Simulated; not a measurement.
# Counting the atoms in a cell of PtC

PtC in the tetragonal space group I4mm, a = 3.016 Å and c = 4.958 Å. Cell and atoms were relaxed with PBEsol.

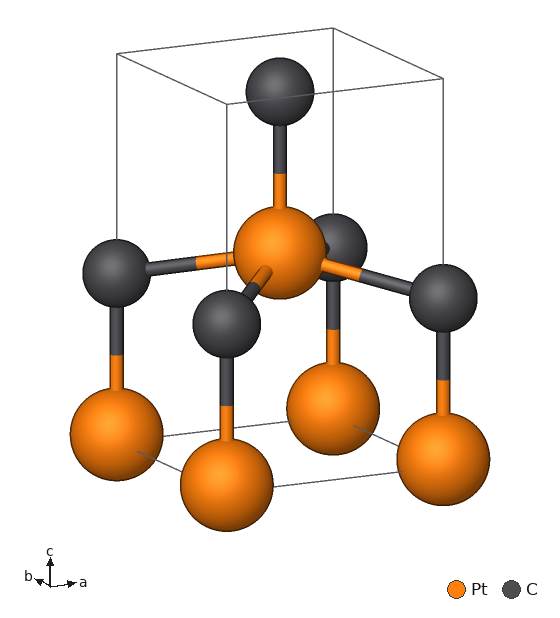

The picture shows more atoms than one cell owns: a corner is shared by eight cells, an edge by four and a face by two. That gives:

| element | place | drawn | share of each | atoms |
| --- | --- | --- | --- | --- |
| Pt | on an edge | 4 | 1/4 | 1 |
| Pt | inside | 1 | 1 | 1 |
| C | on an edge | 4 | 1/4 | 1 |
| C | inside | 1 | 1 | 1 |

So the cell holds 2 Pt and 2 C, which is two formula units of PtC.

Its volume is 45.11 Å³ and the atoms in it weigh 414.19 u, so the density is 414.19 × 1.6605 / 45.11 = 15.25 g/cm³.

This arrangement was built for the calculation; it isn't taken from a measured crystal.

Run time: 32 s on 4 threads of Arm Neoverse V2, shared host (cell relaxation, PBEsol, PtC, 2 atoms, k-mesh 16×16×16, cutoff 420 eV).
